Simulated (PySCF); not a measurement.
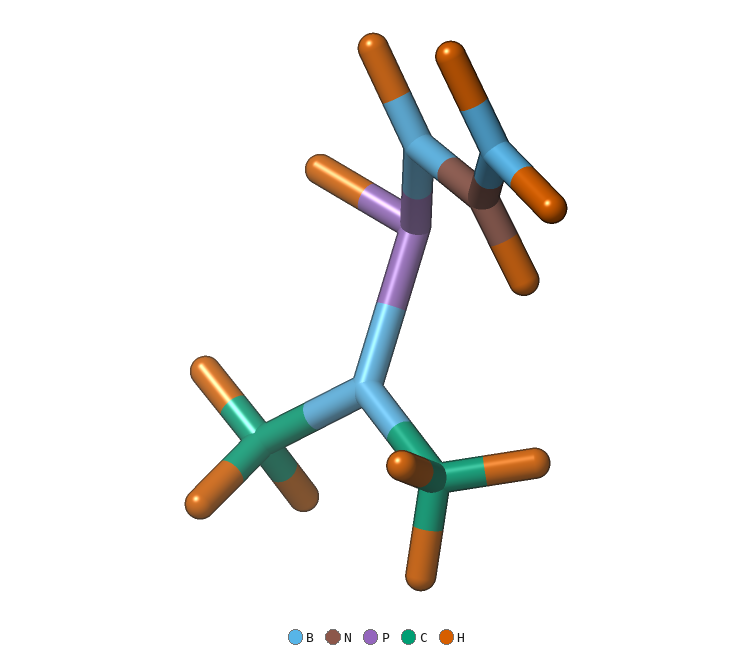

The geometry was computed by an optimisation with GFN2-xTB. No frequency run is at hand to confirm it as a minimum. Method: ωB97X-D/def2-SVPD, gas phase (PySCF 2.14.0). Excitations: vertical, linear response.

Predict the main results.

The species is C₂H₁₁B₃NP (`BNBPB(C)C`).
- dipole moment: 1.58 D
- HOMO energy (Kohn–Sham orbital): −8.87 eV
- LUMO energy (Kohn–Sham orbital): 0.59 eV
- HOMO–LUMO gap: 9.46 eV
- mean static polarisability: 104.5 bohr³
- lowest vertical singlet excitation: 5.23 eV
- its oscillator strength: 0.225

The geometry is semi-empirical. Around B, P such bond lengths and angles can be off by a tenth of an ångström or more and by several degrees, and values that hang on the shape move with them.

Timing: the TDDFT wB97X-D/def2-SVPD run behind this (18 atoms in its input) took 42 s on one thread of Intel Xeon 6975P-C, with a peak memory of 1 GiB. The host was shared with other jobs, which can slow a run.
